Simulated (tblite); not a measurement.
Run report: CH5FOSSi, frequency calculation

The run: frequency calculation of CH5FOSSi, SMILES O[SiH](F)CS. Method and program: GFN2-xTB, R-SCC (tblite 0.8.0).

The geometry was optimised with GFN2-xTB.

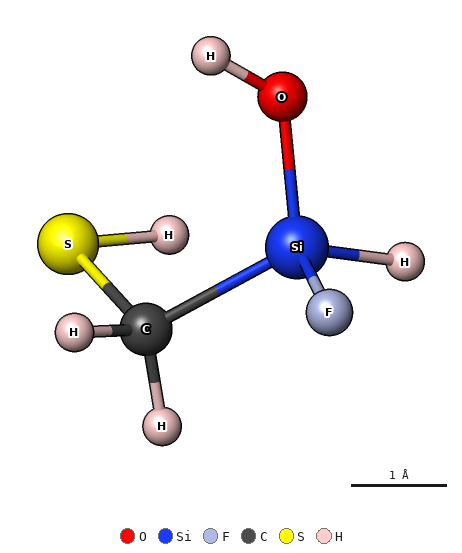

*The input geometry (ball-and-stick view, seen at a tilt).*

### Results in brief

```json
{"quantity": "outcome", "value": "converged"}
{"quantity": "total energy", "value": "−18.565135 hartree"}
{"quantity": "basis functions", "value": "35"}
{"quantity": "largest force", "value": "0.002 eV/Å"}
{"quantity": "HOMO", "value": "−10.04 eV"}
{"quantity": "LUMO", "value": "−5.71 eV"}
{"quantity": "zero-point energy", "value": "0.059855 hartree"}
{"quantity": "dipole moment", "value": "0.39 D"}
{"quantity": "wavenumbers, lowest and highest", "value": "39 and 3644 cm⁻¹"}
{"quantity": "hardware", "value": "1 thread of Intel Xeon @ 2.50GHz (Skylake/Cascade Lake), 189 GiB of memory available, shared host"}
{"quantity": "wall time", "value": "1.3 s"}
{"quantity": "peak memory", "value": "0.068 GiB"}
```

Settings chosen away from the usual ones: displacement.

### Input (script.py)
```python
# GFN2-xTB harmonic vibrations
import json
import numpy as np
from tblite.interface import Calculator
from ase.data import atomic_masses

symbols = ["O", "Si", "F", "C", "S", "H", "H", "H", "H", "H"]
numbers = np.array([8, 14, 9, 6, 16, 1, 1, 1, 1, 1])
positions = np.array([
    [-1.549755, 0.625954, 0.951825],
    [-0.848044, 0.247772, -0.442184],
    [-1.022891, 1.471749, -1.477135],
    [1.029748, -0.014931, -0.315438],
    [1.495892, -1.058408, 1.117523],
    [-1.192292, 1.232916, 1.596093],
    [-1.596046, -0.886442, -0.931861],
    [1.455098, -0.472694, -1.206504],
    [1.557623, 0.923752, -0.148057],
    [0.670659, -2.069678, 0.855728],
]) / 0.5291772  # angstrom to bohr

calculator = Calculator("GFN2-xTB", numbers, positions, charge=0, uhf=0)
calculator.set("verbosity", 0)
calculator.set("accuracy", 0.1)
result = calculator.singlepoint()
h = 0.005  # bohr
n = positions.size
H, D = np.zeros((n, n)), np.zeros((n, 3))
for a in range(n):
    g, d = [], []
    for sign in (1, -1):
        x = positions.ravel().copy()
        x[a] += sign * h
        calculator.update(x.reshape(-1, 3))
        y = calculator.singlepoint()
        g.append(y.get('gradient').ravel())
        d.append(y.get('dipole'))
    H[a], D[a] = (g[0] - g[1]) / (2 * h), (d[0] - d[1]) / (2 * h)
mass = np.repeat(atomic_masses[numbers], 3)
H = (H + H.T) / 2 / np.sqrt(np.outer(mass, mass))
# project out translations and rotations
com = positions - atomic_masses[numbers] @ positions / atomic_masses[numbers].sum()
T = [np.tile(v, len(numbers)) for v in np.eye(3)] + [np.cross(com, v).ravel() for v in np.eye(3)]
U, sv, _ = np.linalg.svd((np.array(T) * np.sqrt(mass)).T)
Q = U[:, (sv > 1e-3 * sv.max()).sum():]
w, V = np.linalg.eigh(Q.T @ H @ Q)
freq = np.sign(w) * np.sqrt(np.abs(w)) * 5140.487
inten = (((Q @ V).T / np.sqrt(mass)) @ D) ** 2
inten = inten.sum(axis=1) * 974.88
print(f"E = {result.get('energy'):.8f} Eh, max gradient {np.abs(result.get('gradient')).max():.2e} Eh/bohr")
print("mode   frequency/cm^-1   IR/(km/mol)")
for i, (v, s) in enumerate(zip(freq, inten), 1):
    print(f"{i:4d} {v:14.2f} {s:14.3f}")
zpe = freq[freq > 0].sum() / 2 / 219474.63
print(f"imaginary modes: {(freq < -10).sum()}, zero-point energy {zpe:.6f} Eh = {zpe * 627.5095:.4f} kcal/mol")
out = {k: np.asarray(result.get(k)).tolist() for k in ("energy", "gradient", "charges", "dipole", "orbital-energies", "orbital-occupations")}
out.update(symbols=symbols, positions=(positions * 0.529177210903).tolist(), frequencies=freq.tolist(), intensities=inten.tolist(), zpe=zpe)
json.dump(out, open("results.json", "w"))
```

Launch command:
```bash
python script.py
```

### What the program printed
```
E = -18.56513532 Eh, max gradient 2.83e-05 Eh/bohr
mode   frequency/cm^-1   IR/(km/mol)
   1          38.86          7.692
   2         109.55         29.252
   3         152.44         90.753
   4         195.34         36.939
   5         209.78         22.671
   6         264.64         45.386
   7         274.53         35.581
   8         628.33         38.608
   9         639.96         84.613
  10         648.01         10.844
  11         710.37         12.335
  12         760.11        208.144
  13         785.63        171.282
  14         816.36        287.969
  15         861.24         51.490
  16         969.35        217.226
  17        1087.71          9.997
  18        1190.27         12.604
  19        1440.62          8.367
  20        2425.58         59.874
  21        2433.28        263.175
  22        2989.82         16.081
  23        2997.33          5.675
  24        3644.10         31.962
imaginary modes: 0, zero-point energy 0.059855 Eh = 37.5595 kcal/mol
```

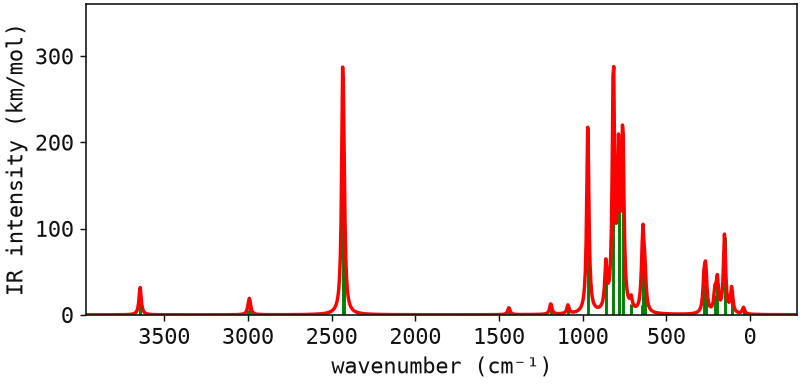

*Harmonic infrared spectrum, unscaled: sticks (degenerate modes added up, dark ones marked on the axis) with a Lorentzian envelope of 16 cm⁻¹ full width, scaled to the tallest stick.*

24 modes from 39 to 3644 cm⁻¹, none imaginary. The strongest line is at 816 cm⁻¹ (288 km/mol).

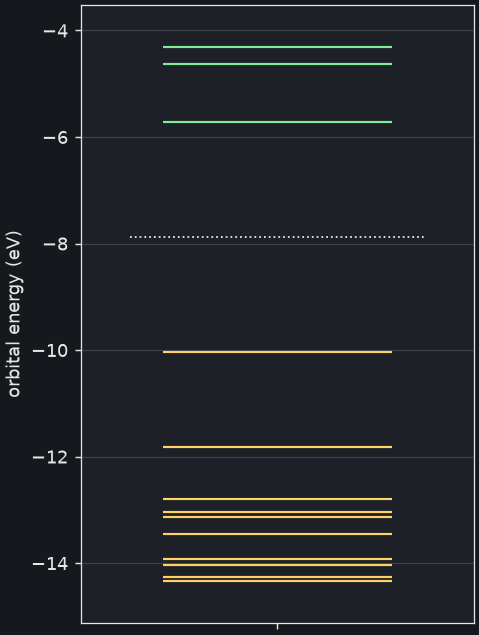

*Orbital energies near the frontier; the dotted line parts filled from empty levels, and levels within 0.02 eV of each other stand side by side.*

Highest filled −10.04 eV, lowest empty −5.71 eV, 4.33 eV apart.
